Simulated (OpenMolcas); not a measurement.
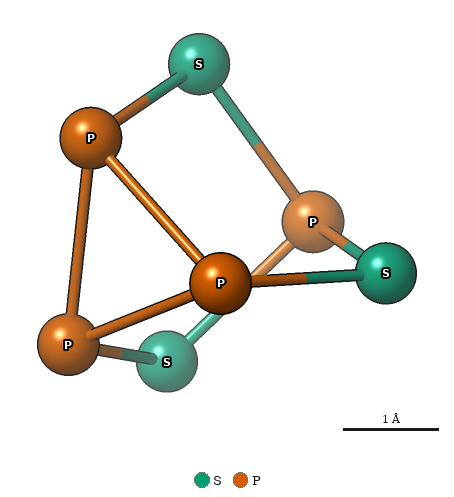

**Figure 1.** The structure as given in the input (ball-and-stick view, seen at a tilt). Bond lengths as drawn: P–P 2.25 Å and P–S 2.12 to 2.13 Å.

## Run report: P4S3, single-point calculation (part 1 of 2)

System: P4S3, SMILES s1p2sp3p1p3s2.
Method: MP2/ANO-RCC-VDZP, RHF, DKH2 (OpenMolcas 26.06).

The geometry comes from this level: GFN2-xTB.

**The program's output**
```
--- Start Module: gateway ---

                                              &GATEWAY

                       available to each process: 1.9 GB of memory, 1 thread

++    Symmetry information:
      ---------------------

                    Character Table for C1

                             E
                    a        1  x, y, xy, Rz, z, xz, Ry, yz, Rx, I
--

++    Basis set information:
      ----------------------

      Basis set label: S.ANO-RCC...4S3P1D.

      Electronic valence basis set:
      ------------------
      Associated Effective Charge  16.000000 au
      Associated Actual Charge     16.000000 au
      Nuclear Model: Point charge

      Shell  nPrim  nBasis  Cartesian Spherical Contaminant
         s      17       4        X
         p      12       3        X
         d       5       1                 X

      Basis set label: P.ANO-RCC...4S3P1D.

      Electronic valence basis set:
      ------------------
      Associated Effective Charge  15.000000 au
      Associated Actual Charge     15.000000 au
      Nuclear Model: Point charge

      Shell  nPrim  nBasis  Cartesian Spherical Contaminant
         s      17       4        X
         p      12       3        X
         d       5       1                 X

      Basis set label: S.ANO-RCC...4S3P1D.

      Electronic valence basis set:
      ------------------
      Associated Effective Charge  16.000000 au
      Associated Actual Charge     16.000000 au
      Nuclear Model: Point charge

      Shell  nPrim  nBasis  Cartesian Spherical Contaminant
         s      17       4        X
         p      12       3        X
         d       5       1                 X

      Basis set label: P.ANO-RCC...4S3P1D.

      Electronic valence basis set:
      ------------------
      Associated Effective Charge  15.000000 au
      Associated Actual Charge     15.000000 au
      Nuclear Model: Point charge

      Shell  nPrim  nBasis  Cartesian Spherical Contaminant
         s      17       4        X
         p      12       3        X
         d       5       1                 X

      Basis set label: S.ANO-RCC...4S3P1D.

      Electronic valence basis set:
      ------------------
      Associated Effective Charge  16.000000 au
      Associated Actual Charge     16.000000 au
      Nuclear Model: Point charge

      Shell  nPrim  nBasis  Cartesian Spherical Contaminant
         s      17       4        X
         p      12       3        X
         d       5       1                 X
--

++    Molecular structure info:
      -------------------------

                    ************************************************
                    **** Cartesian Coordinates / bohr, angstrom ****
                    ************************************************

     Center  Label                x              y              z                     x              y              z
        1      S1              -3.748669      -0.462605       0.262464             -1.983710      -0.244800       0.138890
        2      P2              -0.761767      -2.805166       1.617681             -0.403110      -1.484430       0.856040
        3      S3               1.403027      -3.036941      -1.774585              0.742450      -1.607080      -0.939070
        4      P4               1.767801       0.795178      -2.908383              0.935480       0.420790      -1.539050
        5      P5              -1.814194       2.582292      -1.495057             -0.960030       1.366490      -0.791150
        6      P6               1.760223       2.910802       0.772180              0.931470       1.540330       0.408620
        7      S7               1.393579       0.016460       3.525719              0.737450       0.008710       1.865730

                    ***************************************
                    *    InterNuclear Distances / bohr    *
                    ***************************************

               1 S1            2 P2            3 S3            4 P4            5 P5            6 P6
    1 S1       0.000000
    2 P2       4.030606        0.000000
    3 S3       6.108743        4.030822        0.000000
    4 P4       6.485964        6.312404        4.012941        0.000000
    5 P5       4.012788        6.310423        6.481082        4.245227        0.000000
    6 P6       6.479782        6.304570        6.479911        4.245287        4.245555        0.000000
    7 S7       6.109095        4.030843        6.116908        6.491849        6.487024        4.011686

               7 S7
    7 S7       0.000000

                    *******************************************
                    *    InterNuclear Distances / angstrom    *
                    *******************************************

               1 S1            2 P2            3 S3            4 P4            5 P5            6 P6
    1 S1       0.000000
    2 P2       2.132905        0.000000
    3 S3       3.232608        2.133019        0.000000
    4 P4       3.432224        3.340381        2.123557        0.000000
    5 P5       2.123476        3.339332        3.429641        2.246477        0.000000
    6 P6       3.428953        3.336235        3.429021        2.246509        2.246651        0.000000
    7 S7       3.232794        2.133030        3.236928        3.435339        3.432785        2.122893

               7 S7
    7 S7       0.000000
--

            Nuclear Potential Energy            971.79118954 au

--- Stop Module: gateway /rc=_RC_ALL_IS_WELL_ ---

--- Start Module: seward ---

                                              &SEWARD

                       available to each process: 1.9 GB of memory, 1 thread

               SEWARD will generate:
                  Multipole Moment integrals up to order  2
                  Kinetic Energy integrals
                  Nuclear Attraction integrals (point charge)
                  One-Electron Hamiltonian integrals
                  Velocity integrals
                  Relativistic Douglas-Kroll-Hess integrals:
                    - Parametrization         : EXP
                    - DKH order of Hamiltonian: 2
                    - DKH order of Properties : 0
                         - multipole moment operators
                         - electric potential operators
                         - contact operators
                  Orbital angular momentum around ( -0.0043  -0.0158   0.0091 )
                  Velocity quadrupole around ( -0.0043  -0.0158   0.0091 )
                  Atomic mean-field integrals
                  Two-Electron Repulsion integrals

                   Integrals are discarded if absolute value <: 1.00E-14
                   Integral cutoff threshold is set to       <: 1.00E-16

            Nuclear Potential Energy            971.79118954 au

      Basis set specifications :
      Symmetry species         a
      Basis functions          126

--- Stop Module: seward /rc=_RC_ALL_IS_WELL_ ---
--- Module seward spent 45 seconds ---

--- Start Module: scf ---

                                                &SCF

                       available to each process: 1.9 GB of memory, 1 thread

++    Input section:
      --------------

      Header of the integral files:

      Cartesian coordinates in angstrom:
      -----------------------------------------------------
      No.  Label        X            Y            Z
      -----------------------------------------------------
       1   S1        -1.98371000  -0.24480000   0.13889000
       2   P2        -0.40311000  -1.48443000   0.85604000
       3   S3         0.74245000  -1.60708000  -0.93907000
       4   P4         0.93548000   0.42079000  -1.53905000
       5   P5        -0.96003000   1.36649000  -0.79115000
       6   P6         0.93147000   1.54033000   0.40862000
       7   S7         0.73745000   0.00871000   1.86573000
      -----------------------------------------------------
      Nuclear repulsion energy =  971.79118954
--

++    Orbital specifications:
      -----------------------

      Symmetry species               1
                                     a
      Frozen orbitals                0
      Occupied orbitals             54
      Secondary orbitals            72
      Deleted orbitals               0
      Total number of orbitals     126
      Number of basis functions    126
--

      Molecular charge                           0.000

++    Optimization specifications:
      ----------------------------

      SCF Algorithm: Conventional
      Minimized density differences are used
      Number of density matrices in core                 5
      Maximum number of NDDO SCF iterations            400
      Maximum number of HF SCF iterations              400
      Threshold for SCF energy change             1.00E-09
      Threshold for density matrix                1.00E-04
      Threshold for Fock matrix                   1.50E-04
      Threshold for linear dependence             1.00E-09
      Threshold at which DIIS is turned on        1.50E-01
      Maximum depth in the DIIS procedure                5
      Maximum depth in the BFGS Hessian update          30
      Threshold at which QNR/C2DIIS is turned on  7.50E-02
      Threshold for Norm(delta) (QNR/C2DIIS)      1.00E-03
      All orbitals punched on: SCFORB
--

      Input vectors read from INPORB
      Orbital file label: *Guess orbitals

++ Convergence information
                                   SCF        iterations: Energy and convergence statistics

Iter     Tot. SCF        One-elec.       Two-elec.     Energy      Max Dij or  Max Fij      DNorm      TNorm      AccCon     Time
         Energy          Energy          Energy        Change      Delta Norm                                                in Sec.

 The total and one-electron energies are shifted by a value of      2000. a.u.

   1  -561.378122137 -3465.386463927  1932.217152246   0.00E+00    3.93E-01*   3.42E-01*    1.52E+01   3.70E+02   None         1.
   2  -562.023313327 -3496.453627214  1962.639124343  -6.45E-01*   2.38E-01*   9.31E-02*    2.95E+00   3.74E+02   EDIIS        1.
   3  -562.152994336 -3474.655888585  1940.711704705  -1.30E-01*   7.73E-02*   4.34E-02*    1.61E+00   3.71E+02   EDIIS        1.
   4  -562.250409354 -3486.361064370  1952.319465472  -9.74E-02*   2.19E-02*   1.30E-02*    2.65E-01   3.73E+02   c2DIIS       1.
   5  -562.260849694 -3483.670267344  1949.618228107  -1.04E-02*   1.41E-02*   2.25E-03*    5.10E-02   3.72E+02   QNRc2DIIS    1.
   6  -562.261205977 -3483.704546394  1949.652150873  -3.56E-04*   1.44E-02*   1.32E-03*    1.85E-02   3.72E+02   QNRc2DIIS    1.
   7  -562.261309510 -3483.620942366  1949.568443312  -1.04E-04*   1.63E-03*   4.48E-04*    1.02E-02   3.72E+02   QNRc2DIIS    1.
   8  -562.261316220 -3483.669302931  1949.616797167  -6.71E-06*   8.72E-04    7.69E-05     1.94E-03   3.72E+02   QNRc2DIIS    1.
   9  -562.261316804 -3483.666208645  1949.613702297  -5.84E-07*   1.46E-04    2.32E-05     8.45E-04   3.72E+02   QNRc2DIIS    1.
  10  -562.261316837 -3483.669752331  1949.617245950  -3.31E-08*   4.66E-05    6.87E-06     2.22E-04   3.72E+02   QNRc2DIIS    1.
  11  -562.261316840 -3483.669410452  1949.616904068  -3.37E-09*   2.89E-05    3.00E-06     1.08E-04   3.72E+02   QNRc2DIIS    1.
  12  -562.261316841 -3483.669195097  1949.616688712  -5.29E-10    5.56E-06    7.72E-07     2.39E-04   3.72E+02   QNRc2DIIS    1.

       Convergence after  12 Iterations
--

 *****************************************************************************************************************************
 *                                             SCF/KS-DFT Program, Final results                                             *
 *                                                       Final Results                                                       *
 *****************************************************************************************************************************
```

Time and hardware: the OpenMolcas run behind this (7 atoms in its input) took 59 s on one thread of Intel Xeon Platinum 8559C (Emerald Rapids). Command: `pymolcas job.inp > job.log`. The host was shared with other jobs.
